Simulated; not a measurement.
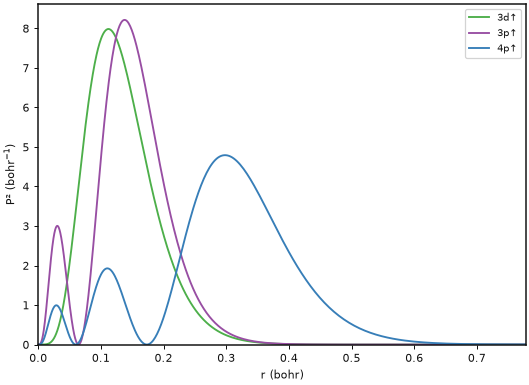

The U⁶⁰⁺ ion in the configuration [Ar] 3d10 4s2 4p2 (high spin). Method: scalar-relativistic Kohn-Sham, Slater X-alpha with alpha = 0.65, spin-polarised, spherical densities, point nucleus; computed with the in-house radial solver.

The plot shows the radial probability densities P² of 3p up, 3d up and 4p up.

> What does the plot show?

3d up: outer maximum at 0.112 bohr, ⟨r⟩ = 0.135 bohr, 0 nodes, eigenvalue −6981 eV; 3p up: outer maximum at 0.138 bohr, ⟨r⟩ = 0.149 bohr, 1 node, eigenvalue −7832 eV; 4p up: outer maximum at 0.298 bohr, ⟨r⟩ = 0.299 bohr, 2 nodes, eigenvalue −3960 eV.

The run behind this needed 0.17 s on one thread (processor not recorded).
